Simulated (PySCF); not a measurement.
# Run report: C6H3F3O, excited-state calculation

System: C6H3F3O (2,4,6-trifluorophenol).
Method: TDDFT OLYP/aug-cc-pVDZ, vertical, gas phase, core orbitals frozen in the response (PySCF 2.14.0).

The geometry comes from this level: GFN2-xTB. It belongs to a series of runs on one base structure; here: OLYP/aug-cc-pVDZ; 6 states.

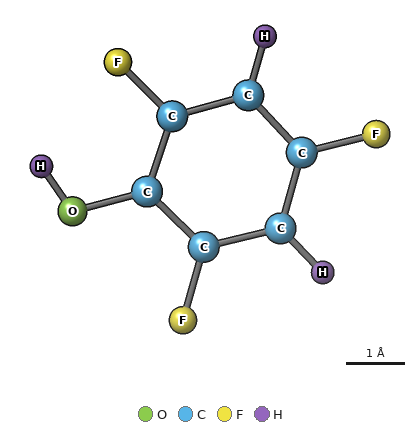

**Figure 1.** The input geometry (ball-and-stick view, seen on its broad side).

**Input**
```
{"job": {"kind": "uv", "xc": "OLYP", "basis": "aug-cc-pVDZ", "nstates": 6, "ntriplets": 5, "tda": false}, "charge": 0, "multiplicity": 1}
O      2.450280     0.374345    -0.351277
C      1.126450     0.199043    -0.172617
C      0.581994    -0.975517     0.348522
F      1.450933    -1.959604     0.679625
C     -0.771168    -1.169042     0.535697
C     -1.620498    -0.135615     0.183996
F     -2.942887    -0.292205     0.352882
C     -1.145315     1.054358    -0.338070
C      0.217337     1.206592    -0.509181
F      0.681672     2.357373    -1.013513
H      2.929300    -0.416991    -0.067870
H     -1.144798    -2.094018     0.941768
H     -1.817689     1.851767    -0.607690
```

The first line tells a small driver script what to run in PySCF; the rest is the geometry in Å.

Run on 1 CPU thread, shared host.

Run as:
```bash
OMP_NUM_THREADS=1 python <driver script> task.json out
```

**Output**
```
coarse grid: 12720 points
cycle   1  E = -604.9415489012  dE =  1.787e+00  |g| = 9.082e-01  |ddm| = 1.620e+01
cycle   2  E = -604.4879641669  dE =  4.536e-01  |g| = 1.794e+00  |ddm| = 8.364e+00
cycle   3  E = -605.0734407482  dE = -5.855e-01  |g| = 2.789e-01  |ddm| = 4.754e+00
cycle   4  E = -605.0909661126  dE = -1.753e-02  |g| = 7.931e-02  |ddm| = 1.116e+00
cycle   5  E = -605.0916785403  dE = -7.124e-04  |g| = 5.411e-02  |ddm| = 3.779e-01
cycle   6  E = -605.0924853847  dE = -8.068e-04  |g| = 1.282e-02  |ddm| = 1.799e-01
cycle   7  E = -605.0925259249  dE = -4.054e-05  |g| = 5.146e-03  |ddm| = 4.567e-02
cycle   8  E = -605.0925324767  dE = -6.552e-06  |g| = 4.841e-04  |ddm| = 1.834e-02
final grid: 129384 points
cycle   9  E = -605.0987404458  dE = -7.254e-05  |g| = 2.079e-02  |ddm| = 1.482e+00
cycle  10  E = -605.0985009116  dE =  2.395e-04  |g| = 4.049e-02  |ddm| = 1.977e-01
cycle  11  E = -605.0988170860  dE = -3.162e-04  |g| = 5.328e-03  |ddm| = 1.095e-01
cycle  12  E = -605.0988237894  dE = -6.703e-06  |g| = 1.259e-03  |ddm| = 2.144e-02
cycle  13  E = -605.0988241502  dE = -3.607e-07  |g| = 4.956e-04  |ddm| = 4.900e-03
cycle  14  E = -605.0988242210  dE = -7.085e-08  |g| = 1.006e-04  |ddm| = 1.590e-03
cycle  15  E = -605.0988242235  dE = -2.450e-09  |g| = 2.798e-05  |ddm| = 4.169e-04
cycle  16  E = -605.0988242236  dE = -1.573e-10  |g| = 8.903e-06  |ddm| = 1.109e-04
```

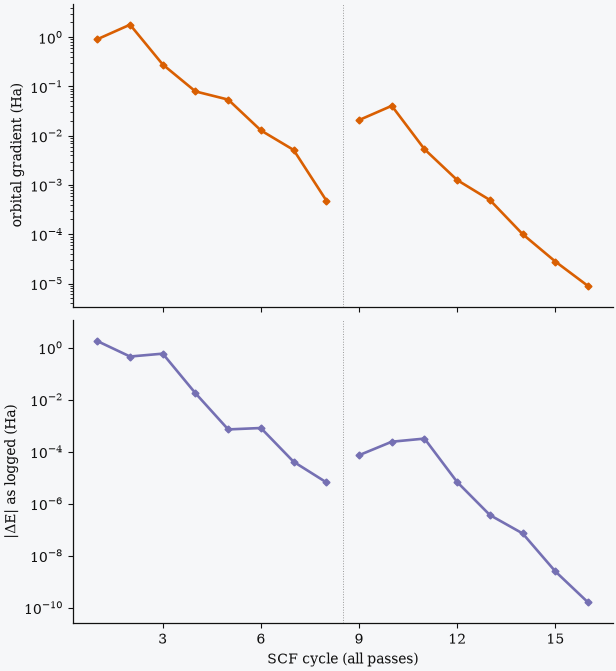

**Figure 2.** Convergence of the self-consistent field: orbital gradient and size of the energy change against the SCF cycle. The dotted line marks the change from a coarse to the final integration grid. The first 8 cycles use a coarse grid, the final grid takes over at cycle 9, and the field converges after 16 cycles in all.

```
converged SCF energy = -605.0988242236

Static polarisability (au): isotropic 77.133, principal 44.872 88.547 97.980

Singlet excitations
state   eV       nm        f      main configurations
  1   4.3344    286.0   0.00056   H->L+1 1.00
  2   4.7808    259.3   0.03112   H->L 0.81, H-1->L+2 0.18
  3   5.0809    244.0   0.00085   H->L+3 1.00
  4   5.1204    242.1   0.00007   H-1->L+1 0.99
  5   5.3688    230.9   0.00005   H->L+4 1.00
  6   5.6292    220.3   0.03574   H->L+2 0.71, H-1->L 0.23

Triplet excitations (Tamm-Dancoff, eV): 3.9755 4.0961 4.2318 4.5715 5.0598
```

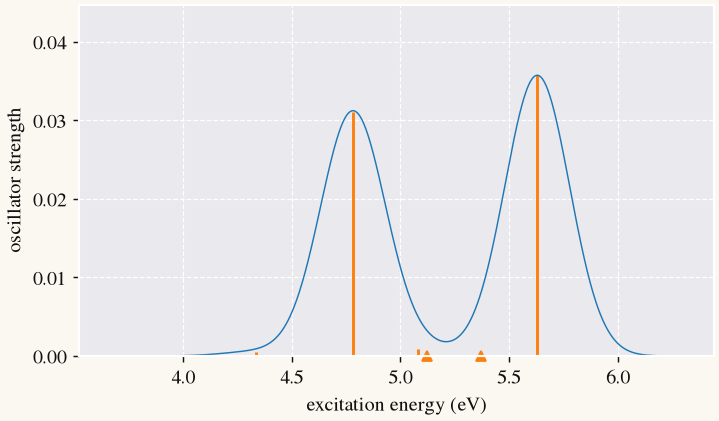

**Figure 3.** Computed excitations as sticks (degenerate states added up, dark ones marked on the axis), with a Gaussian envelope of 0.35 eV full width at half maximum, scaled to the tallest. Of the 6 states the lowest lies at 4.33 eV (f = 0.001); the strongest line is at 5.63 eV, or 220 nm (f = 0.036).

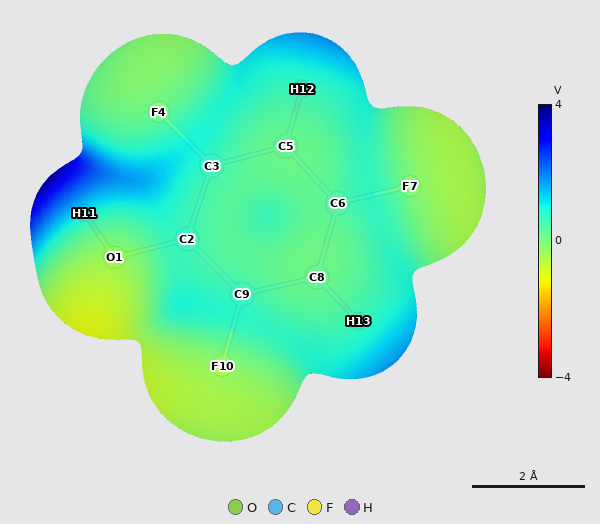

**Figure 4.** The molecular electrostatic potential painted on the density surface at 0.004 e/bohr³, seen face on; red is negative and blue positive.

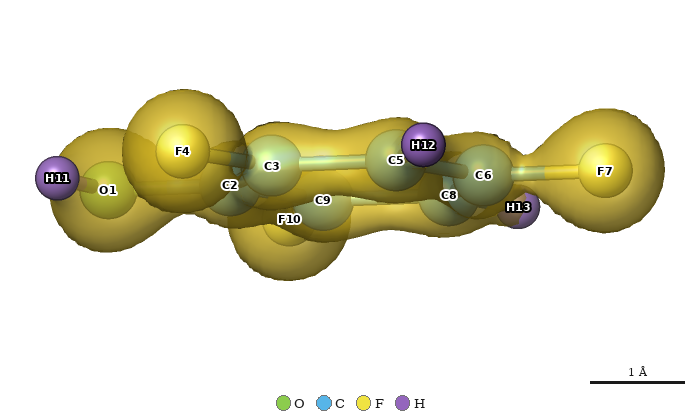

**Figure 5.** Isosurface of the total electron density at 1.5 e/Å³ (yellow), seen from the side. At this value the surface is in one piece. On the grid the lowest density along these lines, outside the cores, is 1.7 e/Å³ (C–F, 1.34 Å), 2 e/Å³ (C–O, 1.35 Å), 2.1 e/Å³ (C–C, 1.38 Å) and 2.4 e/Å³ (O–H, 0.97 Å).

**Key numbers**

```tsv
quantity	value
outcome	converged
total energy	−605.098824 hartree
HOMO	−5.63 eV
LUMO	−1.35 eV
dipole moment	1.28 D
mean polarisability	77.13 a.u.
lowest singlet excitation	4.33 eV
wall time	79 s
peak memory	0.74 GiB
```

**Notes**

Settings chosen away from the usual ones: OLYP/aug-cc-pVDZ; 6 states.

Hardware: one thread of Arm Neoverse V1. The machine was shared with other jobs.
